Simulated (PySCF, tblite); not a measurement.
# SiH4O4: metal-cation adducts, part 3 of 3

tblite 0.8.0 and PySCF 2.14.0. Atoms count from 0. Earlier steps stand in the parts before.

## Step 15: Relaxing the molecule with GFN2-xTB

This step treats H₄NaO₄Si+, `O[Si](O)(O)O.[Na+]`.

Job settings and geometry (Å):

```
{"job": {"kind": "relax", "xc": "GFN2-xTB", "basis": "xTB"}, "charge": 1, "multiplicity": 1}
O     -0.109200     0.912800    -1.374400
Si    -0.007100     0.010300    -0.029200
O     -0.988300     0.674900     1.107800
O     -0.347800    -1.529100    -0.479900
O      1.489200    -0.055800     0.710100
H     -0.302800     1.851400    -1.222900
H     -0.786800     0.493500     2.009500
H     -0.985000    -1.613300    -1.157400
H      2.097300    -0.718900     0.331700
Na     0.749500     0.839600    -3.632400
```

What it wrote:

```text
step      E/eV     max force
  0    -546.09131    3.150
  1    -546.26342    0.835
  2    -546.29336    0.422
  3    -546.30962    0.376
  4    -546.35995    0.575
  5    -546.39964    0.647
  6    -546.42551    0.418
  7    -546.44231    0.458
  8    -546.46978    0.589
  9    -546.49849    0.703
 10    -546.52184    0.785
 11    -546.55030    0.582
 12    -546.56633    0.372
 13    -546.59035    0.578
 14    -546.61088    0.728
 15    -546.63454    0.461
 16    -546.64499    0.201
 17    -546.65067    0.228
 18    -546.65330    0.419
 19    -546.66746    0.593
 20    -546.68328    0.615
 21    -546.70686    1.067
 22    -546.72953    0.594
 23    -546.74474    0.300
 24    -546.75784    0.471
 25    -546.77137    0.475
 26    -546.80344    0.262
 27    -546.80930    0.319
 28    -546.82470    0.357
 29    -546.84110    0.486
 30    -546.86900    0.475
 31    -546.88208    0.214
 32    -546.88628    0.759
 33    -546.89164    0.354
 34    -546.89556    0.163
 35    -546.89866    0.191
 36    -546.90063    0.169
 37    -546.90356    0.101
 38    -546.90583    0.118
 39    -546.90748    0.148
 40    -546.90865    0.131
 41    -546.91022    0.084
 42    -546.91281    0.116
 43    -546.91608    0.188
 44    -546.91926    0.216
 45    -546.92162    0.139
 46    -546.92299    0.150
 47    -546.92449    0.114
 48    -546.92647    0.150
 49    -546.92895    0.142
 50    -546.93003    0.217
 51    -546.93107    0.098
 52    -546.93229    0.090
 53    -546.93346    0.077
 54    -546.93444    0.090
 55    -546.93599    0.144
 56    -546.93727    0.150
 57    -546.93838    0.109
 58    -546.93923    0.069
 59    -546.93994    0.082
 60    -546.94103    0.137
 61    -546.94213    0.142
 62    -546.94368    0.120
 63    -546.94470    0.076
 64    -546.94512    0.077
 65    -546.94631    0.086
 66    -546.94731    0.083
 67    -546.94820    0.160
 68    -546.94869    0.084
 69    -546.94948    0.142
 70    -546.95016    0.169
 71    -546.95083    0.123
 72    -546.95137    0.117
 73    -546.95180    0.042
 74    -546.95195    0.112
 75    -546.95216    0.019
 76    -546.95220    0.021
 77    -546.95223    0.017
 78    -546.95226    0.018
 79    -546.95234    0.028
 80    -546.95246    0.040
 81    -546.95263    0.040
 82    -546.95276    0.026
 83    -546.95281    0.017
 84    -546.95283    0.017
 85    -546.95287    0.018
 86    -546.95294    0.026
 87    -546.95311    0.035
 88    -546.95341    0.044
 89    -546.95376    0.060
 90    -546.95402    0.043
 91    -546.95417    0.025
 92    -546.95421    0.021
 93    -546.95425    0.022
 94    -546.95432    0.038
 95    -546.95442    0.048
 96    -546.95472    0.038
 97    -546.95530    0.082
 98    -546.95678    0.132
 99    -546.95911    0.260
100    -546.95768    0.289
101    -546.96116    0.145
102    -546.96115    0.213
103    -546.96212    0.115
104    -546.96195    0.165
105    -546.96250    0.065
106    -546.96269    0.078
107    -546.96325    0.094
108    -546.96691    0.210
109    -546.96871    0.194
110    -546.97037    0.107
111    -546.97076    0.067
112    -546.97105    0.085
113    -546.97136    0.086
114    -546.97234    0.082
115    -546.97301    0.069
116    -546.97404    0.141
117    -546.97430    0.170
118    -546.97493    0.070
119    -546.97512    0.068
120    -546.97526    0.054
121    -546.97540    0.031
122    -546.97543    0.015
123    -546.97544    0.010
124    -546.97544    0.007
```

Along the way: (not every step is listed)

```tsv
step	energy from step 0 (eV)	largest force (eV/Å)
0	0.0000	3.1504
1	-0.1721	0.8350
2	-0.2020	0.4220
3	-0.2183	0.3764
4	-0.2686	0.5747
5	-0.3083	0.6472
6	-0.3342	0.4184
7	-0.3510	0.4578
8	-0.3785	0.5888
19	-0.5761	0.5929
30	-0.7777	0.4748
41	-0.8189	0.0843
52	-0.8410	0.0900
63	-0.8534	0.0755
74	-0.8606	0.1117
85	-0.8616	0.0179
96	-0.8634	0.0385
107	-0.8719	0.0939
118	-0.8836	0.0696
119	-0.8838	0.0677
120	-0.8840	0.0540
121	-0.8841	0.0308
122	-0.8841	0.0146
123	-0.8841	0.0103
124	-0.8841	0.0073
```

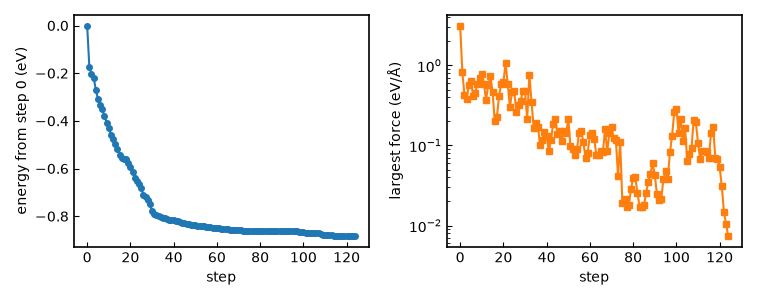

Energy and force, step by step.

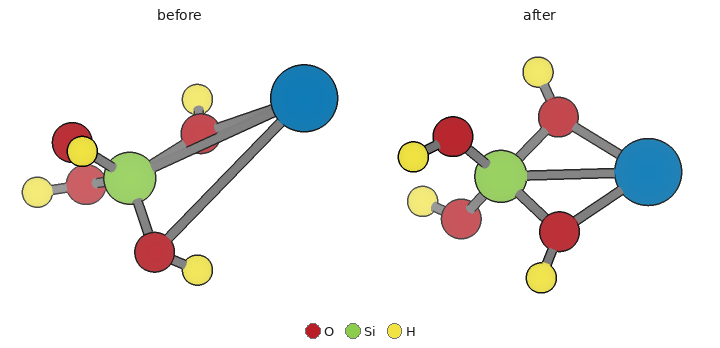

The geometry before (left) and after (right).

Distances of close pairs at the start and the end, largest changes first:

```tsv
bond	before (Å)	after (Å)	change (Å)
O3–Na9	4.093	2.093	-2.000
Si1–Na9	3.774	2.808	-0.966
O0–Na9	2.417	2.095	-0.322
Si1–O4	1.670	1.607	-0.063
Si1–O2	1.642	1.607	-0.035
O0–Si1	1.623	1.650	+0.027
O3–H7	0.934	0.960	+0.026
O4–H8	0.976	0.953	-0.023
```

The end geometry stands in the next job.

## Step 16: Infrared spectrum with GFN2-xTB

Job settings and geometry (Å):

```
{"job": {"kind": "ir", "xc": "GFN2-xTB", "basis": "xTB"}, "charge": 1, "multiplicity": 1}
O      0.058259     1.330079    -1.286054
Si     0.116265     0.080913    -0.209641
O     -1.066644     0.038948     0.877504
O     -0.265698    -1.093752    -1.303884
O      1.626796     0.067821     0.338237
H      0.472064     2.135691    -0.968147
H     -1.101067     0.576873     1.663716
H     -0.525761    -1.926890    -0.904234
H      1.956567    -0.520927     1.011653
Na    -0.461610     0.176690    -2.956152
```

What it wrote:

```text
mode    cm-1     km/mol
  1      24.6      5.01
  2     158.6      4.43
  3     175.4     35.08
  4     196.9      1.32
  5     242.5    115.84
  6     247.1     19.02
  7     300.9     63.57
  8     307.1    131.49
  9     320.5     43.79
 10     352.7      1.18
 11     379.9      1.76
 12     405.3    449.79
 13     757.5    302.18
 14     771.0     31.66
 15     780.1     24.76
 16     819.7    473.44
 17     910.6      0.20
 18     933.5      2.63
 19     992.2    658.05
 20    1015.4    381.03
 21    3560.5      7.78
 22    3567.3     87.11
 23    3662.6     66.17
 24    3670.6     98.34
ZPE 146.856  H(298)-E 173.568  G(298)-E 61.512 kJ/mol  S 375.84 J/(mol K)
```

Which atoms move in the most intense modes:

```tsv
cm⁻¹	km/mol	atoms
242	115.8	H6 34 %, H8 29 %
307	131.5	H6 24 %, H8 24 %, O4 15 %, O2 15 %
405	449.8	H7 29 %, H5 26 %, O3 15 %, O0 13 %
758	302.2	H8 35 %, H6 33 %
820	473.4	Si1 30 %, O0 24 %, O3 23 %
992	658.0	H7 26 %, H5 24 %, Si1 21 %
1015	381.0	Si1 47 %, O4 24 %, O2 23 %
3671	98.3	H6 57 %, H8 37 %
```

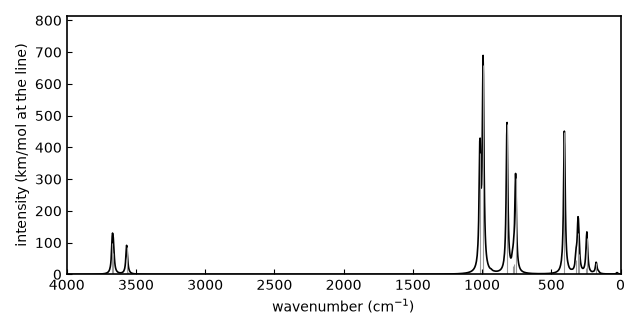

The infrared spectrum from these modes, unscaled. Lines are broadened to a width of 14 cm⁻¹ (Lorentzian).

## Step 17: Geometry optimisation at PBE0-D3(BJ)/def2-SVP

This step treats H4NaO4Si+, `O[Si](O)(O)O.[Na+]`.

Settings changed since step 16:

```diff
@@ -1,2 +1,2 @@
-{"job": {"kind": "ir", "xc": "GFN2-xTB", "basis": "xTB"}, "charge": 1, "multiplicity": 1}
+{"job": {"xc": "PBE0", "basis": "def2-SVP", "d3": "d3bj", "grid": 1, "kind": "geom"}, "charge": 1, "multiplicity": 1}
 O      0.058259     1.330079    -1.286054
```

What it wrote:

```text
step   0  E = -754.21273497  max force = 0.025893
step   1  E = -754.21811236  max force = 0.006362
step   2  E = -754.21976431  max force = 0.003754
step   3  E = -754.21997842  max force = 0.001535
step   4  E = -754.22006592  max force = 0.000490
step   5  E = -754.22007702  max force = 0.000173
optimisation converged
```

It took 28 s on 1 thread of Arm Neoverse V1, shared host.

The steps of the relaxation:

```tsv
step	energy from step 0 (eV)	largest force component (eV/Å)
0	0.0000	1.3315
1	-0.1463	0.3271
2	-0.1913	0.1930
3	-0.1971	0.0789
4	-0.1995	0.0252
5	-0.1998	0.0089
```

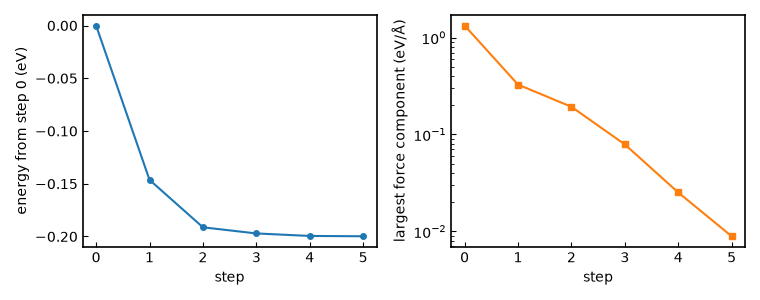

Energy and largest force along the relaxation.

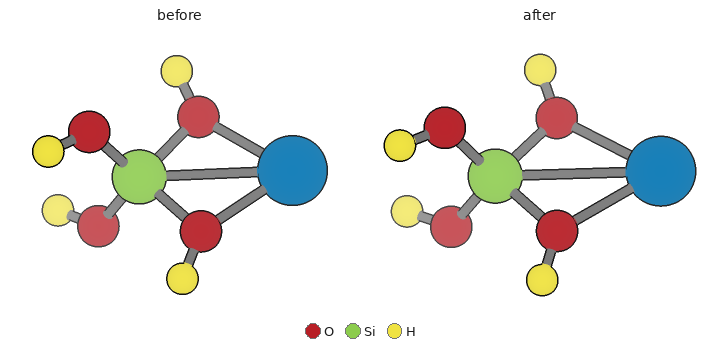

Before and after, at one scale.

Distances of close pairs at the start and the end, largest changes first:

```tsv
bond	before (Å)	after (Å)	change (Å)
Si1–Na9	2.808	3.036	+0.228
O3–Na9	2.093	2.270	+0.177
O0–Na9	2.095	2.270	+0.174
O0–Si1	1.650	1.672	+0.022
Si1–O3	1.650	1.672	+0.022
Si1–O4	1.607	1.625	+0.018
Si1–O2	1.607	1.624	+0.017
O2–H6	0.953	0.962	+0.009
```

The final coordinates are the input of the step that follows.

```tsv
at the end point	value
point group (found at 0.08 Å tolerance)	C2
rotational constants (GHz, main isotopes)	4.103, 1.763, 1.655
```

## Step 18: Single point (H₄NaO₄Si+): wB97X-D3(BJ)/def2-TZVP

Geometry: PBE0-D3(BJ)/def2-SVP.

Job settings and geometry (Å):

```
{"job": {"kind": "sp", "xc": "wB97X", "basis": "def2-TZVP", "d3": "d3bj", "grid": 2}, "charge": 1, "multiplicity": 1}
O     -0.002428     1.332121    -1.293014
Si     0.119325     0.083035    -0.188484
O     -1.037829    -0.003435     0.948272
O     -0.238302    -1.121217    -1.291918
O      1.646876     0.133382     0.362484
H      0.415642     2.172715    -1.071262
H     -0.989529     0.470469     1.784222
H     -0.545128    -1.969408    -0.949911
H      1.946973    -0.374980     1.122278
Na    -0.507397     0.142586    -3.158731
```

What it wrote:

```text
coarse grid: 10072 points
cycle   1  E = -755.1566960340  dE =  9.111e-01  |g| = 1.129e+00  |ddm| = 2.394e+00
cycle   2  E = -755.1857883325  dE = -2.909e-02  |g| = 1.111e+00  |ddm| = 9.821e-01
cycle   3  E = -755.3768904756  dE = -1.911e-01  |g| = 4.938e-02  |ddm| = 4.890e-01
cycle   4  E = -755.3774568455  dE = -5.664e-04  |g| = 1.263e-02  |ddm| = 4.587e-02
cycle   5  E = -755.3774959740  dE = -3.913e-05  |g| = 5.660e-03  |ddm| = 1.467e-02
cycle   6  E = -755.3775011047  dE = -5.131e-06  |g| = 2.025e-03  |ddm| = 3.819e-03
final grid: 89560 points
cycle   7  E = -755.3916029549  dE = -6.895e-05  |g| = 5.019e-03  |ddm| = 1.520e-02
cycle   8  E = -755.3916036747  dE = -7.198e-07  |g| = 4.241e-03  |ddm| = 3.610e-03
cycle   9  E = -755.3916063004  dE = -2.626e-06  |g| = 5.316e-04  |ddm| = 1.862e-03
cycle  10  E = -755.3916063495  dE = -4.914e-08  |g| = 1.544e-04  |ddm| = 3.434e-04
cycle  11  E = -755.3916063538  dE = -4.226e-09  |g| = 4.939e-05  |ddm| = 1.109e-04
converged SCF energy = -755.3916063538
```

Wall time 18 s (1 thread of Arm Neoverse V1, shared host); peak memory 0.92 GiB.

## Step 19: Metal-cation adducts: wB97X-D3(BJ)/def2-TZVP

This step combines the energies above: geometries from PBE0-D3(BJ)/def2-SVP, zero-point and thermal terms from GFN2-xTB.

Job settings and geometry (Å):

```
{"job": {"kind": "mc", "partners": ["Cs+", "K+", "Na+"], "geom": {"xc": "PBE0", "basis": "def2-SVP", "d3": "d3bj", "grid": 1}, "level": {"xc": "wB97X", "basis": "def2-TZVP", "d3": "d3bj"}}, "charge": 0, "multiplicity": 1}
O     -0.125428     0.918891    -1.369168
Si     0.003651     0.001687    -0.006197
O     -1.005733     0.682528     1.104631
O     -0.345276    -1.543746    -0.459267
O      1.492376    -0.051971     0.698783
H     -0.291769     1.853126    -1.214130
H     -0.787224     0.487663     2.020541
H     -0.996402    -1.622333    -1.162418
H      2.088316    -0.712015     0.332972
```

Output (the driver's rows laid out field by field):

```text
metal-cation adducts, wB97X-D3(BJ)/def2-TZVP // PBE0-D3(BJ)/def2-SVP

row 1
  formula                 CsH4O4Si
  charge                  1
  multiplicity            1
  smiles                  O[Si](O)(O)O.[Cs+]
  kept                    yes
  pieces                  1
  point_group             C1
  partner                 Cs+
  start_atom              0
  bound_to                0 O 3.208; 1 Si 3.517; 3 O 3.175; 4 O 3.248
  nearest                 3 O 3.175
  parent_bonds_kept       yes
  electronic              100.38
  enthalpy                101.34
  free_energy             73.63

row 2
  formula                 H4KO4Si
  charge                  1
  multiplicity            1
  smiles                  O[Si](O)(O)O.[K+]
  kept                    yes
  pieces                  1
  point_group             C1
  partner                 K+
  start_atom              0
  bound_to                0 O 2.66; 1 Si 3.444; 3 O 2.654
  nearest                 3 O 2.654
  parent_bonds_kept       yes
  electronic              125.58
  enthalpy                126.12
  free_energy             98.79

row 3
  formula                 H4NaO4Si
  charge                  1
  multiplicity            1
  smiles                  O[Si](O)(O)O.[Na+]
  kept                    yes
  pieces                  1
  point_group             C2
  partner                 Na+
  start_atom              0
  bound_to                0 O 2.27; 1 Si 3.036; 3 O 2.27
  nearest                 0 O 2.27
  parent_bonds_kept       yes
  electronic              168.38
  enthalpy                168.52
  free_energy             137.07
  partner_charge          0.924
```

Wall time 4.7 min (1 thread of Arm Neoverse V1, shared host).

Some single points behind these values are not shown above.

Energy given off on binding (kJ/mol, gas phase, 298 K for the thermal columns):

```tsv
partner	nearest atom	electronic	enthalpy	free energy
Cs+	O3, 3.17 Å	100.4	101.3	73.6
K+	O3, 2.65 Å	125.6	126.1	98.8
Na+	O0, 2.27 Å	168.4	168.5	137.1
```

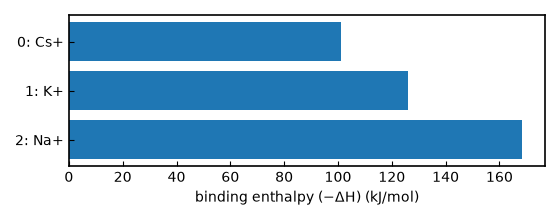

Energy given off on binding, as enthalpies.

## Step 20: Results

This closing draws on all 3 parts.

| quantity | value |
| --- | --- |
| strongest single infrared mode (GFN2-xTB) | 972 cm⁻¹, 504 km/mol |
| zero-point energy (GFN2-xTB) | 34.8 kcal/mol |
| point group | S4 |
| rotational constants (main isotopes) | 4.08, 4.08, 3.61 GHz |
| binding enthalpy (−ΔH), Cs+ (wB97X-D3(BJ)/def2-TZVP) | 101.3 kJ/mol |
| binding enthalpy (−ΔH), K+ (wB97X-D3(BJ)/def2-TZVP) | 126.1 kJ/mol |
| binding enthalpy (−ΔH), Na+ (wB97X-D3(BJ)/def2-TZVP) | 168.5 kJ/mol |

**Reading.** All 21 modes are real, so the xTB geometry is a minimum. Unscaled tight-binding wavenumbers are off by several per cent, some by more. Its intensities can rank the bands wrongly. The optimisation took 4 steps and gained 0.056 eV; among the close pairs (by a distance rule), Si1–O2 changed most, from 1.625 to 1.648 Å (PBE0/def2-SVP). Steps that list no spin-orbit terms leave them out, which matters at and beside the heavy atoms. At wB97X-D3(BJ)/def2-TZVP the binding enthalpy (−ΔH) runs from 101.3 kJ/mol (Cs+) to 168.5 kJ/mol (Na+).
